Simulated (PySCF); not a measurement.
**Run report: C₄H₁₂BGe (charge −1), spin–spin coupling calculation**

C₄H₁₂BGe, charge −1, computed with B3LYP/pcseg-1 H:pcJ-1 B:pcJ-1 indirect spin-spin coupling, non-relativistic, gas phase (PySCF 2.14.0).

The geometry comes from this level: GFN2-xTB, coordinate held.

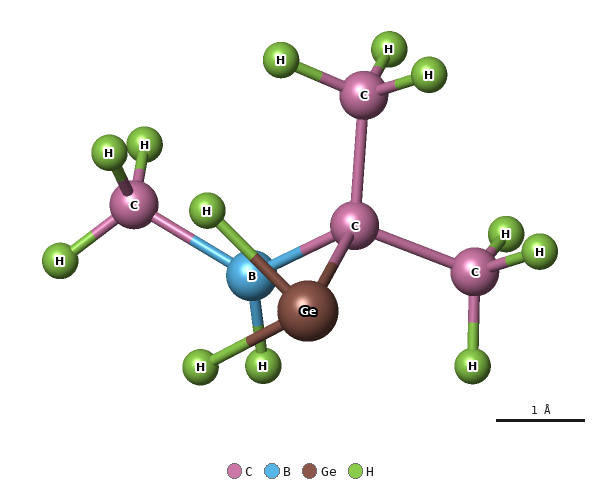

Fig. 1: The input geometry (ball-and-stick view, seen at a tilt). Sticks mark near contacts. Bond lengths as drawn: B–C 1.52 to 1.60 Å, B–H 1.19 Å, C–C 1.52 to 1.53 Å, C–Ge 2.16 Å, C–H 1.09 to 1.10 Å and Ge–H 1.64 Å.

Input:
```
{"job": {"kind": "j", "xc": "B3LYP", "basis": {"default": "pcseg-1", "H": "pcJ-1", "B": "pcJ-1"}, "nuclei": ["H", "B"], "every": 2, "pop": false}, "charge": -1, "multiplicity": 1}
C      1.940975     0.960319     0.084021
B      0.638730     0.422442    -0.672881
C     -0.486152    -0.322290     0.035620
C     -0.252808    -0.928103     1.407947
C     -1.277668    -1.320029    -0.807153
Ge    -1.733202     1.431897     0.216155
H      2.456632     1.752529    -0.463110
H      1.702979     1.350898     1.071156
H      2.663298     0.149742     0.226381
H      0.632631     0.479419    -1.862170
H      0.363135    -1.837074     1.348464
H      0.252039    -0.219880     2.059473
H     -1.198396    -1.208063     1.887697
H     -2.225318    -1.592968    -0.326805
H     -1.508353    -0.900187    -1.786589
H     -0.717417    -2.251928    -0.969273
H     -0.530581     2.197769    -0.593929
H     -0.708324     1.858319     1.419121
```

The first line tells a small driver script what to run in PySCF; the rest is the geometry in Å.

Hardware: 1 CPU thread, shared host.

Run as:
```bash
OMP_NUM_THREADS=1 python <driver script> task.json out
```

What the program printed:
```
coarse grid: 62984 points
cycle   1  E = -2261.2030585263  dE = -5.232e-01  |g| = 6.430e-01  |ddm| = 3.508e+00
cycle   2  E = -2261.0241209963  dE =  1.789e-01  |g| = 1.006e+00  |ddm| = 2.414e+00
cycle   3  E = -2261.3284045206  dE = -3.043e-01  |g| = 1.283e-01  |ddm| = 1.564e+00
cycle   4  E = -2261.3329502014  dE = -4.546e-03  |g| = 4.512e-02  |ddm| = 2.150e-01
cycle   5  E = -2261.3334471178  dE = -4.969e-04  |g| = 1.053e-02  |ddm| = 5.193e-02
cycle   6  E = -2261.3334837309  dE = -3.661e-05  |g| = 3.328e-03  |ddm| = 2.272e-02
cycle   7  E = -2261.3334868483  dE = -3.117e-06  |g| = 7.944e-04  |ddm| = 6.314e-03
final grid: 133544 points
cycle   8  E = -2261.3335478859  dE = -2.497e-08  |g| = 1.105e-03  |ddm| = 5.351e-03
cycle   9  E = -2261.3335474273  dE =  4.585e-07  |g| = 1.638e-03  |ddm| = 4.025e-03
cycle  10  E = -2261.3335482799  dE = -8.526e-07  |g| = 1.016e-04  |ddm| = 2.388e-03
cycle  11  E = -2261.3335482827  dE = -2.762e-09  |g| = 1.951e-05  |ddm| = 1.457e-04
cycle  12  E = -2261.3335482828  dE = -9.641e-11  |g| = 9.608e-06  |ddm| = 3.920e-05
```

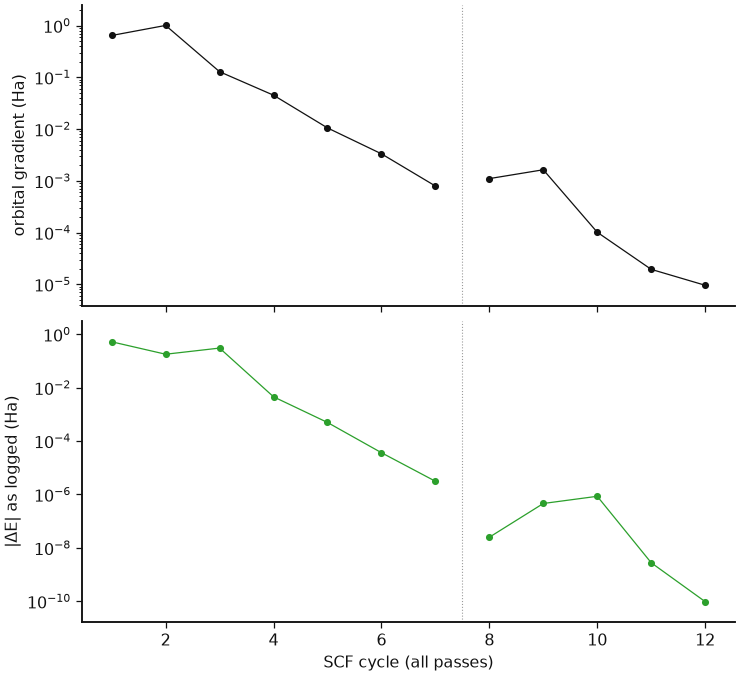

Fig. 2: Convergence of the self-consistent field: orbital gradient and size of the energy change against the SCF cycle. The dotted line marks the change from a coarse to the final integration grid. The first 7 cycles use a coarse grid, the final grid takes over at cycle 8, and the field converges after 12 cycles in all.

```
converged SCF energy = -2261.3335482828

Indirect spin-spin couplings (Hz)
  i      j    bonds     total        FC       PSO       DSO        SD
  1 B    6 H    2     -6.165    -5.943    -0.171    -0.134     0.082
  1 B    7 H    2     -6.639    -6.600    -0.106    -0.043     0.109
  1 B    8 H    2     -0.493    -0.683     0.068    -0.065     0.187
  1 B    9 H    1    120.072   119.916    -1.177     1.073     0.261
  1 B   10 H    3      0.948     0.936     0.010    -0.002     0.004
  1 B   11 H    3      2.269     2.356    -0.247     0.176    -0.016
  1 B   12 H    3      7.740     7.849     0.310    -0.451     0.032
  1 B   13 H    3      8.896     9.011     0.300    -0.441     0.026
  1 B   14 H    3      3.507     3.532    -0.264     0.253    -0.013
  1 B   15 H    3      0.937     0.929    -0.002     0.017    -0.006
  1 B   16 H    3      1.341     0.282    -0.146     1.231    -0.026
  1 B   17 H    3      0.622     0.279    -0.022     0.372    -0.007
  6 H    7 H    2    -12.627   -12.356     2.093    -2.364         -
  6 H    8 H    2    -14.804   -14.529     2.196    -2.471         -
  6 H    9 H    3      5.847     5.633     0.087     0.127         -
  6 H   10 H    5     -0.251    -0.020     0.754    -0.984         -
  6 H   12 H    5     -0.530    -0.153     0.939    -1.316         -
  6 H   16 H    5      2.469     1.369    -0.333     1.432         -
  6 H   17 H    5      0.326    -0.167     0.170     0.323         -
  7 H    8 H    2    -16.300   -16.093     2.073    -2.280         -
  7 H    9 H    3      8.487     8.679     1.474    -1.666         -
  7 H   11 H    5      0.748    -0.304    -1.854     2.906         -
  7 H   13 H    5     -0.393    -0.060     0.669    -1.002         -
  7 H   14 H    5     -0.304    -0.038     0.715    -0.981         -
  7 H   16 H    5      3.443     2.324    -0.444     1.563         -
  7 H   17 H    5      1.149    -0.708    -1.365     3.223         -
  8 H    9 H    3      0.106     0.083     0.837    -0.814         -
  8 H   10 H    5      0.407     0.096    -0.533     0.844         -
  8 H   11 H    5      0.532     0.194    -0.417     0.755         -
  8 H   12 H    5     -0.254    -0.044     0.735    -0.945         -
  8 H   13 H    5     -0.308    -0.068     0.694    -0.935         -
  8 H   15 H    5      0.305     0.237     0.030     0.039         -
  8 H   16 H    5      6.529     6.243     0.846    -0.560         -
  8 H   17 H    5      0.351     0.021     0.490    -0.160         -
  9 H   10 H    4     -0.491    -0.465     0.727    -0.753         -
  9 H   11 H    4     -0.314    -0.201     1.002    -1.115         -
  9 H   12 H    4      0.720     1.064     1.109    -1.453         -
  9 H   13 H    4      0.537     0.788     0.920    -1.171         -
  9 H   14 H    4      0.693     0.005    -1.027     1.715         -
  9 H   15 H    4     -0.213    -0.366     0.063     0.090         -
  9 H   16 H    4     -2.978    -4.657    -0.498     2.177         -
 10 H   11 H    2    -12.047   -11.926     1.893    -2.014         -
 10 H   12 H    2    -11.217   -11.177     1.909    -1.949         -
 10 H   13 H    4      0.164     0.116     0.363    -0.315         -
 10 H   14 H    4     -0.452    -0.105     1.044    -1.391         -
 10 H   16 H    4      2.638     3.121     0.799    -1.282         -
 10 H   17 H    4      2.497     2.435     0.746    -0.684         -
 11 H   12 H    2    -12.877   -12.909     1.873    -1.841         -
 11 H   14 H    4      3.035     3.537     1.257    -1.760         -
 11 H   15 H    4     -0.382    -0.030     1.042    -1.394         -
 11 H   17 H    4      1.701    -0.266    -1.321     3.288         -
 12 H   13 H    4      0.604    -0.228    -1.035     1.868         -
 12 H   15 H    4      0.227     0.180     0.347    -0.300         -
 12 H   16 H    4     -1.273     0.094     0.578    -1.946         -
 12 H   17 H    4      0.514    -0.017    -0.068     0.599         -
 13 H   14 H    2    -12.306   -12.361     1.942    -1.888         -
 13 H   15 H    2    -10.649   -10.606     1.926    -1.969         -
 13 H   16 H    4     -1.587    -0.279     0.539    -1.846         -
 13 H   17 H    4     -1.041     0.208     0.370    -1.618         -
 14 H   15 H    2    -12.467   -12.362     1.935    -2.039         -
 14 H   16 H    4     -0.267    -0.337    -0.140     0.210         -
 14 H   17 H    4     -0.496     1.113     0.564    -2.173         -
 15 H   16 H    4     -1.108    -0.682     0.765    -1.191         -
 15 H   17 H    4      3.130     3.860     0.784    -1.514         -
 16 H   17 H    2    -21.474   -23.251    -0.433     2.210         -
```

Key numbers:

| quantity | value |
| --- | --- |
| outcome | converged |
| total energy | −2261.333548 hartree |
| HOMO | −1.05 eV |
| LUMO | 4.38 eV |
| wall time | 66 s |
| peak memory | 1.2 GiB |

Notes:

Spin–orbit coupling is left out, which matters for the heavy atoms.

Hardware: one thread of Intel Xeon Platinum 8488C. The machine was shared with other jobs.
